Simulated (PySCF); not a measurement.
# Two runs on C$_{5}$H$_{6}$F$_{2}$

System: C$_{5}$H$_{6}$F$_{2}$.
Method of run 1: GIAO PBE0/6-31G* NMR shielding, non-relativistic, gas phase (PySCF 2.14.0).

The geometry comes from this level: PBE0-D3(BJ)/def2-SVP. Text and figures count atoms from 1; the logs count them from 0 in places.

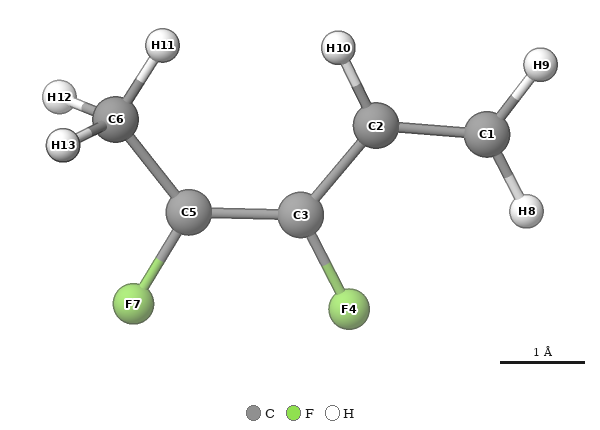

The structure as given in the input (ball-and-stick view, seen at a tilt; atoms are numbered from 1 in the order of the input).

**The input, run 1**
```
{"job": {"kind": "nmr", "xc": "PBE0", "basis": "6-31G*", "pop": true}, "charge": 0, "multiplicity": 1}
C     -2.350221     0.471466     0.800283
C     -1.066835     0.114256     0.656964
C     -0.303720     0.349281    -0.550957
F     -0.967488     0.956320    -1.539904
C      0.985001     0.022156    -0.767768
C      1.933736    -0.649354     0.149705
F      1.517243     0.325052    -1.953928
H     -2.892579     0.967379    -0.007636
H     -2.885468     0.275430     1.731088
H     -0.543359    -0.380824     1.478283
H      1.480870    -0.883942     1.119316
H      2.298040    -1.585666    -0.303281
H      2.811765    -0.005431     0.320347
```

The first line tells a small driver script what to run in PySCF; the rest is the geometry in Å.

Command:
```bash
OMP_NUM_THREADS=1 python <driver script> task.json out
```

Hardware: 1 CPU thread, shared host.

**Output (run 1)**
```
coarse grid: 11328 points
cycle   1  E = -393.2930108716  dE =  9.207e-01  |g| = 6.514e-01  |ddm| = 3.413e+00
cycle   2  E = -393.2055696339  dE =  8.744e-02  |g| = 9.545e-01  |ddm| = 1.239e+00
cycle   3  E = -393.3704052920  dE = -1.648e-01  |g| = 1.261e-01  |ddm| = 8.243e-01
cycle   4  E = -393.3740263639  dE = -3.621e-03  |g| = 4.759e-02  |ddm| = 1.624e-01
cycle   5  E = -393.3745615665  dE = -5.352e-04  |g| = 1.597e-02  |ddm| = 5.354e-02
cycle   6  E = -393.3746237450  dE = -6.218e-05  |g| = 3.579e-03  |ddm| = 1.752e-02
cycle   7  E = -393.3746266534  dE = -2.908e-06  |g| = 1.083e-03  |ddm| = 4.205e-03
final grid: 111480 points
cycle   8  E = -393.3431014438  dE = -2.541e-05  |g| = 8.931e-03  |ddm| = 2.377e-02
cycle   9  E = -393.3430882663  dE =  1.318e-05  |g| = 1.255e-02  |ddm| = 1.810e-02
cycle  10  E = -393.3431192372  dE = -3.097e-05  |g| = 1.339e-03  |ddm| = 1.069e-02
cycle  11  E = -393.3431196135  dE = -3.763e-07  |g| = 2.627e-04  |ddm| = 1.240e-03
cycle  12  E = -393.3431196281  dE = -1.456e-08  |g| = 1.198e-04  |ddm| = 3.523e-04
cycle  13  E = -393.3431196316  dE = -3.464e-09  |g| = 2.791e-05  |ddm| = 1.260e-04
cycle  14  E = -393.3431196317  dE = -1.687e-10  |g| = 1.050e-05  |ddm| = 3.255e-05
converged SCF energy = -393.3431196317

GIAO shielding tensors (ppm)
atom      isotropic    diamagn.    paramagn.     s11        s22        s33       span
  0 C       83.236     256.407    -173.172    -14.212     81.896    182.024    196.236
  1 C       74.584     260.319    -185.735    -29.874     87.644    165.982    195.856
  2 C       55.700     248.125    -192.425     -3.660     68.928    101.832    105.492
  3 F      351.571     471.318    -119.747    284.526    306.861    463.325    178.799
  4 C       53.149     249.826    -196.677     -3.430     68.910     93.966     97.395
  5 C      179.850     252.729     -72.879    172.512    172.765    194.272     21.760
  6 F      319.869     469.055    -149.186    249.317    278.481    431.810    182.493
  7 H       26.438      30.430      -3.992     23.837     24.746     30.730      6.892
  8 H       26.859      29.073      -2.214     24.495     25.978     30.104      5.609
  9 H       25.946      32.592      -6.646     23.389     23.942     30.508      7.118
 10 H       30.332      31.267      -0.935     25.646     30.462     34.888      9.242
 11 H       30.090      28.794       1.297     26.420     28.027     35.824      9.405
 12 H       30.095      28.725       1.371     26.424     28.043     35.818      9.394
```

Run 2 used a changed input.

**The two runs side by side**

```tsv
quantity	run 1	run 2
outcome	converged	converged
total energy (hartree)	−393.343120	−393.477058
HOMO (eV)	−6.15	−6.56
LUMO (eV)	−0.49	−0.97
dipole moment (D)	2.46	2.79
shielding of C1 (ppm)	83.2	69.3
shielding of C2 (ppm)	74.6	56.5
shielding of C3 (ppm)	55.7	37.7
shielding of F4 (ppm)	351.6	334.1
shielding of C5 (ppm)	53.1	35.2
shielding of C6 (ppm)	179.8	172.6
shielding of F7 (ppm)	319.9	300.8
SCF iterations	14	14
basis functions	110	225
wall time (shared host)	9 s	26 s
```

Which change of the input explains these differences?

The change (lines with − go, lines with + come):
```diff
-"basis": "6-31G*"
+"basis": "6-311+G(2d,p)"
```

The total energy of run 2 is 84.0 kcal/mol lower, which measures the change of settings and not a stability. The HOMO goes from −6.15 to −6.56 eV. The LUMO goes from −0.49 to −0.97 eV. The dipole moment goes from 2.46 to 2.79 D. Of all shieldings, the largest change is that of F7, by −19.1 ppm. Diffuse functions give room to the loosely bound empty orbitals, which lowers the LUMO. The number of SCF iterations is the same. The basis functions go from 110 to 225.

**Output (run 2)**
```
coarse grid: 11328 points
cycle   1  E = -393.3985957447  dE =  9.243e-01  |g| = 6.323e-01  |ddm| = 4.362e+00
cycle   2  E = -393.3125332627  dE =  8.606e-02  |g| = 9.519e-01  |ddm| = 2.700e+00
cycle   3  E = -393.4679167740  dE = -1.554e-01  |g| = 1.243e-01  |ddm| = 1.424e+00
cycle   4  E = -393.4709747406  dE = -3.058e-03  |g| = 5.385e-02  |ddm| = 1.787e-01
cycle   5  E = -393.4716451947  dE = -6.705e-04  |g| = 1.641e-02  |ddm| = 6.013e-02
cycle   6  E = -393.4717016587  dE = -5.646e-05  |g| = 4.875e-03  |ddm| = 2.561e-02
cycle   7  E = -393.4717068565  dE = -5.198e-06  |g| = 1.106e-03  |ddm| = 1.191e-02
final grid: 111480 points
cycle   8  E = -393.4770463244  dE = -5.857e-05  |g| = 6.933e-03  |ddm| = 1.824e-01
cycle   9  E = -393.4770406288  dE =  5.696e-06  |g| = 8.945e-03  |ddm| = 1.782e-02
cycle  10  E = -393.4770573813  dE = -1.675e-05  |g| = 1.473e-03  |ddm| = 1.394e-02
cycle  11  E = -393.4770577427  dE = -3.614e-07  |g| = 2.911e-04  |ddm| = 2.563e-03
cycle  12  E = -393.4770577575  dE = -1.478e-08  |g| = 1.283e-04  |ddm| = 3.605e-04
cycle  13  E = -393.4770577612  dE = -3.738e-09  |g| = 2.784e-05  |ddm| = 1.445e-04
cycle  14  E = -393.4770577614  dE = -1.571e-10  |g| = 9.390e-06  |ddm| = 4.355e-05
converged SCF energy = -393.4770577614

GIAO shielding tensors (ppm)
atom      isotropic    diamagn.    paramagn.     s11        s22        s33       span
  0 C       69.347     260.077    -190.730    -38.434     68.397    178.078    216.512
  1 C       56.467     250.416    -193.949    -60.037     72.061    157.376    217.413
  2 C       37.665     249.072    -211.407    -26.779     51.789     87.985    114.764
  3 F      334.072     493.177    -159.105    266.202    279.041    456.974    190.772
  4 C       35.200     253.899    -218.699    -25.560     50.499     80.661    106.222
  5 C      172.586     241.277     -68.691    163.992    165.671    188.094     24.103
  6 F      300.810     478.753    -177.943    228.040    261.946    412.443    184.403
  7 H       25.740      31.238      -5.498     22.940     24.260     30.020      7.079
  8 H       26.253      30.305      -4.052     23.958     25.368     29.433      5.475
  9 H       25.065      31.671      -6.605     22.415     22.614     30.167      7.752
 10 H       29.582      30.913      -1.331     24.764     29.670     34.312      9.548
 11 H       29.610      28.279       1.332     26.076     27.263     35.492      9.416
 12 H       29.615      28.225       1.390     26.079     27.277     35.488      9.410
```

Hardware for the timed runs behind this: one thread of Arm Neoverse V2. The machines were shared with other jobs.
